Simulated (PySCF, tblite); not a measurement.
# C4H10BNO2: geometry, infrared bands and NMR shifts

What infrared bands and NMR shifts should C4H10BNO2 (`C=C(C)COB(N)O`) show?

The runs use tblite 0.8.0 and PySCF 2.14.0, with density-fitted response routines of our own; the level of theory stands in each step. All values are computed, except where a source is named. Atoms are numbered from 0 throughout.

## 1. Starting geometry

18 atoms, charge 0, multiplicity 1; geometry from: force field or distance geometry start.

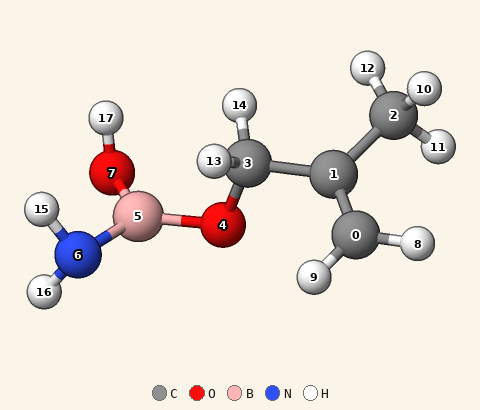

The starting geometry (carbon grey, oxygen red, boron pink, nitrogen blue, hydrogen white), atoms numbered.

## 2. Relaxing the molecule with GFN2-xTB

What the job is given:

```
{"job": {"kind": "relax", "xc": "GFN2-xTB", "basis": "xTB"}, "charge": 0, "multiplicity": 1}
C     -1.421200     1.881300     0.358100
C     -0.999400     0.739500     0.885800
C     -1.700000     0.156000     2.093000
C      0.206200     0.047500     0.296600
O     -0.109800    -0.393400    -0.992800
B      1.076200    -1.024500    -1.598700
N      2.065400    -0.181600    -2.401900
O      1.297600    -2.458600    -1.450800
H     -2.286300     2.397200     0.773800
H     -0.933600     2.320900    -0.495500
H     -1.670400     0.877300     2.932900
H     -2.775200    -0.040100     1.833700
H     -1.254900    -0.793900     2.429900
H      1.058900     0.766200     0.297300
H      0.487100    -0.817700     0.949900
H      3.000000    -0.304100    -1.942400
H      2.120000    -0.601500    -3.349700
H      1.830800    -2.564100    -0.630700
```

The run is started by

```sh
OMP_NUM_THREADS=1 python probes_run.py task.json out
```

The driver reads the jobs from task.json and runs them one after another.

Log:

```text
step      E/eV     max force
  0    -706.04041    2.929
  1    -706.32948    1.716
  2    -706.46627    0.867
  3    -706.48129    0.371
  4    -706.48984    0.336
  5    -706.49842    0.330
  6    -706.51590    0.479
  7    -706.53962    0.525
  8    -706.56677    0.728
  9    -706.60972    1.033
 10    -706.68033    1.195
 11    -706.78806    1.067
 12    -706.73323    2.876
 13    -706.90888    0.665
 14    -706.94013    0.559
 15    -706.98587    0.771
 16    -707.00788    0.502
 17    -707.05759    0.457
 18    -707.08740    0.421
 19    -707.11444    0.315
 20    -707.13099    0.448
 21    -707.13453    0.635
 22    -707.14684    0.227
 23    -707.15144    0.194
 24    -707.16199    0.224
 25    -707.16664    0.256
 26    -707.17473    0.261
 27    -707.18279    0.295
 28    -707.20199    0.387
 29    -707.22915    0.877
 30    -707.27329    0.692
 31    -707.32357    1.427
 32    -707.35526    2.509
 33    -707.43620    1.464
 34    -707.49602    0.657
 35    -707.56832    0.763
 36    -707.63902    1.267
 37    -707.67165    0.587
 38    -707.71111    0.711
 39    -707.76427    0.547
 40    -707.82827    0.603
 41    -707.85013    0.841
 42    -707.83224    1.449
 43    -707.87400    0.241
 44    -707.87919    0.211
 45    -707.89061    0.269
 46    -707.89598    0.232
 47    -707.90375    0.182
 48    -707.90892    0.178
 49    -707.91520    0.216
 50    -707.92222    0.263
 51    -707.93239    0.326
 52    -707.94471    0.377
 53    -707.95979    0.370
 54    -707.97641    0.333
 55    -707.99267    0.248
 56    -708.00474    0.310
 57    -708.01771    0.239
 58    -708.02552    0.279
 59    -708.02997    0.142
 60    -708.03397    0.162
 61    -708.03917    0.186
 62    -708.04337    0.195
 63    -708.04870    0.193
 64    -708.05356    0.186
 65    -708.05889    0.195
 66    -708.06390    0.203
 67    -708.06839    0.149
 68    -708.07088    0.116
 69    -708.07248    0.086
 70    -708.07376    0.117
 71    -708.07523    0.115
 72    -708.07670    0.103
 73    -708.07812    0.095
 74    -708.07949    0.095
 75    -708.08100    0.095
 76    -708.08275    0.129
 77    -708.08455    0.121
 78    -708.08629    0.086
 79    -708.08803    0.125
 80    -708.08981    0.163
 81    -708.09177    0.160
 82    -708.09400    0.114
 83    -708.09641    0.116
 84    -708.09905    0.110
 85    -708.10219    0.202
 86    -708.10473    0.122
 87    -708.10811    0.304
 88    -708.11082    0.203
 89    -708.11512    0.106
 90    -708.11606    0.098
 91    -708.11768    0.107
 92    -708.11987    0.104
 93    -708.12252    0.090
 94    -708.12520    0.095
 95    -708.12726    0.101
 96    -708.12875    0.122
 97    -708.12999    0.091
 98    -708.13104    0.083
 99    -708.13186    0.061
100    -708.13227    0.043
101    -708.13270    0.043
102    -708.13308    0.045
103    -708.13335    0.048
104    -708.13369    0.039
105    -708.13411    0.051
106    -708.13453    0.045
107    -708.13486    0.040
108    -708.13516    0.042
109    -708.13555    0.049
110    -708.13608    0.055
111    -708.13668    0.052
112    -708.13717    0.061
113    -708.13756    0.051
114    -708.13797    0.062
115    -708.13863    0.059
116    -708.13965    0.066
117    -708.14080    0.067
118    -708.14187    0.067
119    -708.14282    0.088
120    -708.14311    0.140
121    -708.14467    0.076
122    -708.14604    0.081
123    -708.14840    0.078
124    -708.14909    0.122
125    -708.14972    0.081
126    -708.15072    0.076
127    -708.15150    0.095
128    -708.15199    0.058
129    -708.15237    0.050
130    -708.15276    0.070
131    -708.15325    0.058
132    -708.15381    0.086
133    -708.15439    0.047
134    -708.15480    0.042
135    -708.15508    0.049
136    -708.15535    0.053
137    -708.15569    0.057
138    -708.15616    0.060
139    -708.15667    0.045
140    -708.15695    0.032
141    -708.15711    0.044
142    -708.15723    0.029
143    -708.15740    0.029
144    -708.15764    0.034
145    -708.15793    0.047
146    -708.15830    0.051
147    -708.15866    0.041
148    -708.15896    0.038
149    -708.15922    0.043
150    -708.15958    0.047
151    -708.16021    0.077
152    -708.16138    0.081
153    -708.16330    0.112
154    -708.16560    0.170
155    -708.16787    0.219
156    -708.17029    0.196
157    -708.17000    0.355
158    -708.17308    0.565
159    -708.17710    0.172
160    -708.17925    0.153
161    -708.18366    0.209
162    -708.18841    0.268
163    -708.18978    0.440
164    -708.18780    0.495
165    -708.19370    0.703
166    -708.19833    0.248
167    -708.20232    0.213
168    -708.20543    0.219
169    -708.20908    0.325
170    -708.21245    0.214
171    -708.21432    0.144
172    -708.21489    0.192
173    -708.21800    0.142
174    -708.21949    0.087
175    -708.22093    0.138
176    -708.22262    0.099
177    -708.22445    0.089
178    -708.22597    0.143
179    -708.22707    0.089
180    -708.22786    0.080
181    -708.22838    0.047
182    -708.22884    0.055
183    -708.22914    0.080
184    -708.22950    0.051
185    -708.22970    0.043
186    -708.22985    0.033
187    -708.22994    0.036
188    -708.23005    0.024
189    -708.23012    0.022
190    -708.23016    0.014
191    -708.23019    0.012
192    -708.23021    0.011
193    -708.23022    0.009
```

The steps of the relaxation: (not every step is listed)

```csv
step,energy from step 0 (eV),largest force (eV/Å)
0,0.0000,2.9288
1,-0.2891,1.7164
2,-0.4259,0.8673
3,-0.4409,0.3712
4,-0.4494,0.3357
5,-0.4580,0.3302
6,-0.4755,0.4791
7,-0.4992,0.5253
8,-0.5264,0.7282
26,-1.1343,0.2606
44,-1.8388,0.2112
62,-2.0030,0.1950
80,-2.0494,0.1628
98,-2.0906,0.0835
116,-2.0992,0.0661
134,-2.1144,0.0417
152,-2.1210,0.0814
170,-2.1720,0.2142
188,-2.1896,0.0236
189,-2.1897,0.0218
190,-2.1898,0.0144
191,-2.1898,0.0119
192,-2.1898,0.0114
193,-2.1898,0.0088
```

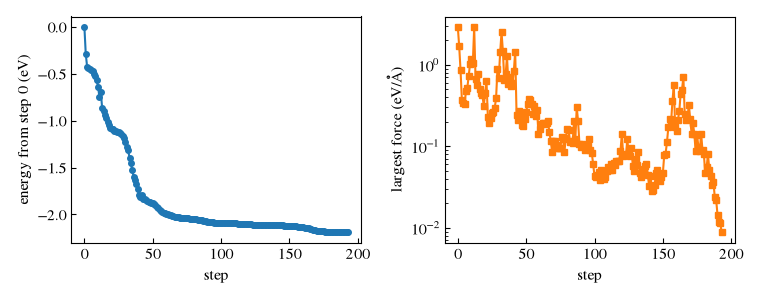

Energy and force, step by step.

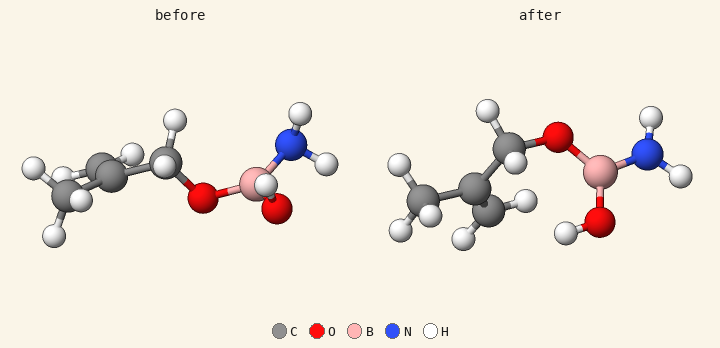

The geometry before (left) and after (right).

Distances of close pairs at the start and the end, largest changes first:

```csv
bond,before (Å),after (Å),change (Å)
B5–N6,1.528,1.403,-0.124
O4–B5,1.474,1.379,-0.095
B5–O7,1.459,1.369,-0.089
N6–H15,1.049,1.002,-0.047
C2–H11,1.123,1.086,-0.037
N6–H16,1.038,1.002,-0.037
O7–H17,0.984,0.956,-0.028
C2–H10,1.108,1.090,-0.018
```

The next job starts from the end point, and lists it.

## 3. Vibrational analysis with GFN2-xTB

What the job is given:

```
{"job": {"kind": "ir", "xc": "GFN2-xTB", "basis": "xTB"}, "charge": 0, "multiplicity": 1}
C     -1.443472     0.833182    -0.308563
C     -0.848648     0.420972     0.798012
C     -1.583368     0.181542     2.083542
C      0.640523     0.164638     0.884055
O      1.355359     0.358290    -0.306943
B      1.288655    -0.514709    -1.371999
N      2.098056    -0.214704    -2.478468
O      0.510066    -1.639725    -1.423168
H     -2.504261     1.013709    -0.347502
H     -0.888488     1.008853    -1.213913
H     -1.210730     0.849735     2.859232
H     -2.647717     0.356859     1.955216
H     -1.434358    -0.840994     2.429686
H      1.074066     0.861210     1.614279
H      0.802392    -0.856238     1.270898
H      2.142810    -0.803451    -3.287461
H      2.719971     0.570213    -2.490959
H     -0.079614    -1.743065    -0.677601
```

Log:

```text
mode    cm-1     km/mol
  1      38.6      0.04
  2      63.5      0.18
  3      83.7      0.11
  4     123.0      0.26
  5     214.6      3.27
  6     270.8      0.51
  7     297.9      3.02
  8     317.8    115.10
  9     376.1      8.00
 10     408.9      5.57
 11     438.6    126.18
 12     447.9     10.17
 13     480.6     47.59
 14     545.8    131.23
 15     573.6     47.98
 16     682.2      0.47
 17     767.1      2.24
 18     825.8      2.61
 19     866.0      0.64
 20     902.2     24.97
 21     960.8      7.97
 22     966.3     96.22
 23     975.8      0.99
 24    1013.9      9.22
 25    1058.4      1.67
 26    1110.5    124.98
 27    1209.0    436.93
 28    1236.5     30.45
 29    1251.5    161.15
 30    1335.6     13.05
 31    1357.8    317.59
 32    1397.7      1.44
 33    1416.9      5.84
 34    1460.4      0.73
 35    1479.9      6.08
 36    1485.2      5.18
 37    1507.7    215.76
 38    1734.4     21.79
 39    2811.4     67.34
 40    2893.8     37.33
 41    3000.4     31.36
 42    3015.7     32.29
 43    3052.8     24.53
 44    3107.5     19.57
 45    3135.6     32.88
 46    3550.2      8.68
 47    3599.9      0.18
 48    3645.0     15.07
```

The strongest bands and the atoms that carry them (share of the mass-weighted mode):

```csv
cm⁻¹,km/mol,atoms
318,115.1,"H16 35 %, H15 35 %, N6 17 %, H17 10 %"
439,126.2,"H17 50 %, H15 35 %"
546,131.2,"B5 66 %, O4 10 %"
1110,125.0,"C3 39 %, O4 35 %"
1209,436.9,"B5 48 %, H13 16 %"
1252,161.2,"C1 29 %, H13 22 %, B5 14 %"
1358,317.6,"B5 62 %, H16 11 %, H15 10 %"
1508,215.8,"H15 36 %, H16 35 %, N6 20 %"
```

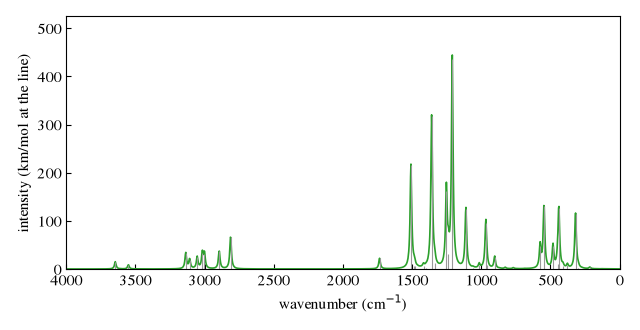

The infrared spectrum from these modes, unscaled. Lines are broadened to a width of 14 cm⁻¹ (Lorentzian).

## 4. NMR shieldings: PBE0/pcSseg-1

Settings changed since step 3:

```diff
@@ -1,2 +1,2 @@
-{"job": {"kind": "ir", "xc": "GFN2-xTB", "basis": "xTB"}, "charge": 0, "multiplicity": 1}
+{"job": {"kind": "nmr", "xc": "PBE0", "basis": "pcSseg-1"}, "charge": 0, "multiplicity": 1}
 C     -1.443472     0.833182    -0.308563
```

Method: GIAO PBE0/pcSseg-1 NMR shielding, non-relativistic, gas phase.

Log:

```text
coarse grid: 14864 points
cycle   1  E = -387.9038916479  dE =  1.087e+00  |g| = 9.112e-01  |ddm| = 3.667e+00
cycle   2  E = -387.7958401576  dE =  1.081e-01  |g| = 1.208e+00  |ddm| = 1.515e+00
cycle   3  E = -388.0608839175  dE = -2.650e-01  |g| = 1.088e-01  |ddm| = 9.383e-01
cycle   4  E = -388.0630155492  dE = -2.132e-03  |g| = 4.809e-02  |ddm| = 1.140e-01
cycle   5  E = -388.0635145598  dE = -4.990e-04  |g| = 1.470e-02  |ddm| = 4.499e-02
cycle   6  E = -388.0635622074  dE = -4.765e-05  |g| = 3.638e-03  |ddm| = 1.253e-02
cycle   7  E = -388.0635650614  dE = -2.854e-06  |g| = 9.510e-04  |ddm| = 3.458e-03
final grid: 143168 points
cycle   8  E = -388.1269820240  dE = -4.407e-05  |g| = 1.270e-02  |ddm| = 3.395e-02
cycle   9  E = -388.1269544465  dE =  2.758e-05  |g| = 1.772e-02  |ddm| = 1.899e-02
cycle  10  E = -388.1270144532  dE = -6.001e-05  |g| = 1.418e-03  |ddm| = 1.112e-02
cycle  11  E = -388.1270148899  dE = -4.366e-07  |g| = 2.286e-04  |ddm| = 1.267e-03
cycle  12  E = -388.1270148961  dE = -6.192e-09  |g| = 1.589e-04  |ddm| = 2.722e-04
cycle  13  E = -388.1270149016  dE = -5.511e-09  |g| = 2.640e-05  |ddm| = 1.385e-04
cycle  14  E = -388.1270149017  dE = -1.553e-10  |g| = 7.647e-06  |ddm| = 3.054e-05
converged SCF energy = -388.1270149017

GIAO shielding tensors (ppm)
atom      isotropic    diamagn.    paramagn.     s11        s22        s33       span
  0 C       70.097     255.360    -185.263    -36.439     82.898    163.831    200.271
  1 C       35.830     266.204    -230.374    -84.176     39.120    152.546    236.723
  2 C      164.979     245.813     -80.834    151.379    154.329    189.229     37.850
  3 C      116.551     245.240    -128.688     90.419    105.918    153.317     62.899
  4 O      257.283     397.299    -140.016    172.260    283.643    315.945    143.685
  5 B       80.311     197.162    -116.851     64.691     84.875     91.369     26.678
  6 N      219.473     316.702     -97.229    186.242    207.802    264.376     78.134
  7 O      256.529     391.316    -134.787    189.976    269.006    310.606    120.630
  8 H       26.268      31.869      -5.601     23.622     25.340     29.842      6.219
  9 H       26.285      34.094      -7.810     23.233     25.139     30.482      7.249
 10 H       29.997      28.312       1.685     26.067     27.985     35.940      9.873
 11 H       29.722      29.232       0.490     25.626     28.435     35.106      9.480
 12 H       30.132      29.522       0.610     26.189     28.768     35.437      9.247
 13 H       27.161      30.462      -3.300     21.908     27.807     31.769      9.860
 14 H       27.492      32.614      -5.122     23.014     27.661     31.802      8.787
 15 H       29.786      29.757       0.029     23.424     26.644     39.289     15.866
 16 H       29.806      31.261      -1.454     23.424     27.265     38.731     15.306
 17 H       29.244      36.131      -6.887     21.242     27.756     38.735     17.492
```

Wall time 85 s (1 thread of Intel Xeon at 2.50GHz, shared host); peak memory 0.84 GiB.

The references, computed at this level on geometries of the same kind, shield at (ppm): ¹H TMS 31.72, ¹³C TMS 186.9, ¹⁵N NH3 267.7, ¹⁷O H2O 336.1, ¹¹B BF3·OEt2 100.1. Their shielding less the atom's gives the shift. The references are single molecules in the gas phase, so shifts against H2O, NH3, PH3, H3PO4 or CFCl3 are not on the usual liquid scales and can be off by tens of ppm. Atoms listed in one row are averaged.

```csv
atoms,environment,σ (ppm),δ (ppm),δ scaled to CDCl3
C1,fully substituted alkene carbon,35.8,151.1,145.6
C0,terminal =CH2 carbon,70.1,116.8,112.1
C3,allylic sp3 CH2 bonded to O,116.6,70.4,66.8
C2,allylic methyl carbon,165.0,21.9,19.5
H8,hydrogen on a terminal =CH2 carbon,26.27,5.45,5.24
H9,hydrogen on a terminal =CH2 carbon,26.28,5.43,5.23
"H13, H14",hydrogen on an allylic sp3 CH2 bonded to O,27.33,4.39,4.24
H17,hydrogen on an oxygen bonded to B,29.24,2.47,–
"H15, H16",hydrogen on a nitrogen bonded to B,29.80,1.92,–
"H10, H11, H12",hydrogen on an allylic methyl carbon,29.95,1.77,1.77
O7,"oxygen bonded to B, H",256.5,79.5,–
O4,"oxygen bonded to C, B",257.3,78.8,–
B5,"boron bonded to N, 2 O",80.3,19.8,–
N6,"nitrogen bonded to B, 2 H",219.5,48.3,–
```

The scaled column applies a straight-line fit of computed shieldings to shifts measured in CDCl3 (root-mean-square error 0.16 ppm for H, 1.9 ppm for C).

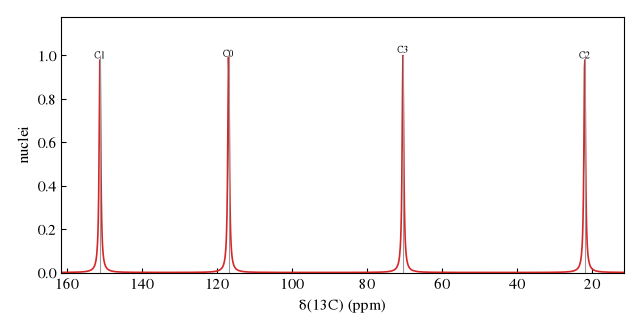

¹³C lines at the computed shifts, without couplings. Lines are broadened to a width of 0.52 ppm (Lorentzian).

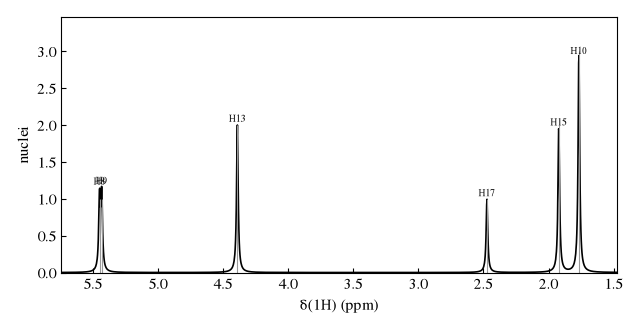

¹H lines at the computed shifts, without couplings. Lines are broadened to a width of 0.01 ppm (Lorentzian).

The run also stored atomic charges by several schemes (e):

```csv
atoms,Mulliken,IAO,Hirshfeld,ESP fit
C0,-0.05,-0.34,-0.11,-0.65
C1,-0.55,0.00,0.00,0.36
C2,-0.16,-0.43,-0.12,-0.62
C3,0.18,-0.06,0.01,-0.04
O4,-0.53,-0.43,-0.19,-0.48
B5,0.58,0.51,0.24,0.88
N6,-0.48,-0.62,-0.28,-1.16
O7,-0.44,-0.57,-0.27,-0.69
```

ESP fit charges:

C0 -0.65; C1 0.36; C2 -0.62; C3 -0.04; O4 -0.48; B5 0.88; N6 -1.16; O7 -0.69; H8 0.22; H9 0.23; H10 0.17; H11 0.19; H12 0.16; H13 0.12; H14 0.06; H15 0.45; H16 0.42; H17 0.40

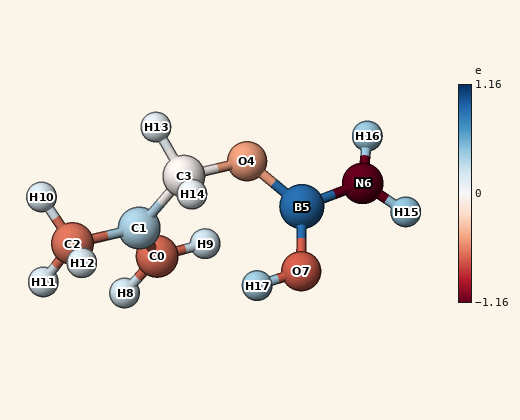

ESP fit charges, as colours on the atoms.

Mayer bond orders: C0–C1 1.98, C1–C2 1.05, C1–C3 0.98, C3–O4 0.93, O4–B5 1.05, B5–N6 1.22, B5–O7 1.15.

## 5. Summary of results

```
                                                              quantity                                   value
                             strongest single infrared mode (GFN2-xTB)                   1209 cm⁻¹, 437 km/mol
                                          zero-point energy (GFN2-xTB)                           90.8 kcal/mol
                                ¹³C shifts against TMS (PBE0/pcSseg-1)            151.1, 116.8, 70.4, 21.9 ppm
¹H shifts against TMS (PBE0/pcSseg-1, means over atoms taken as alike)  5.45, 5.43, 4.39, 2.47, 1.92, 1.77 ppm
                                ¹⁷O shifts against H2O (PBE0/pcSseg-1)                          79.5, 78.8 ppm
                           ¹¹B shifts against BF3·OEt2 (PBE0/pcSseg-1)                                19.8 ppm
                                ¹⁵N shifts against NH3 (PBE0/pcSseg-1)                                48.3 ppm
```

What this shows: The optimisation took 193 steps and gained 2.190 eV; among the close pairs (by a distance rule), B5–N6 changed most, from 1.528 to 1.403 Å. All 48 modes are real, so the xTB geometry is a minimum. The strongest single mode, at 1209 cm⁻¹, is spread over many atoms; the largest shares are those of B5, H13. GFN2-xTB is a fitted tight-binding method: band positions and strengths are rough. Its intensities can rank the bands wrongly. At PBE0/pcSseg-1: The widest tensor belongs to C1: span 237 ppm, with a paramagnetic part of -230 ppm.
